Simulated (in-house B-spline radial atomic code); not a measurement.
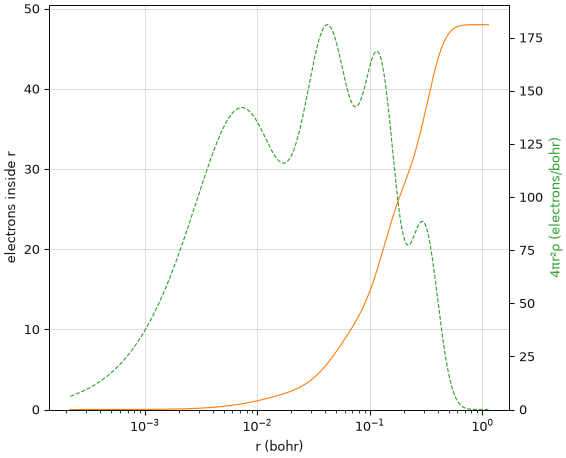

System: the U⁴⁴⁺ ion, configuration [Kr] 4d10 4f2 (high spin). Method: scalar-relativistic (spin-free one-electron X2C) exchange-only LDA (Slater), spin-polarised, spherical fractional occupations, Fermi nucleus, basis-set limit; computed with an in-house B-spline radial code. Radial functions and radii carry no picture-change correction.

The plot shows the number of electrons inside radius r (solid) and the radial density 4πr²ρ (dashed).

Q: What does the plot show?

Answer: The count levels off at 48 electrons. Half of them lie within 0.160 bohr, 90 % within 0.393 bohr and 99 % within 0.558 bohr. The radial density has minima at 0.017, 0.075 and 0.22 bohr, where the count stands at 2.0, 11.0 and 29.5; these part the shells that the density resolves.

The run behind this took 0.18 s (wall time) on one thread (processor not recorded).
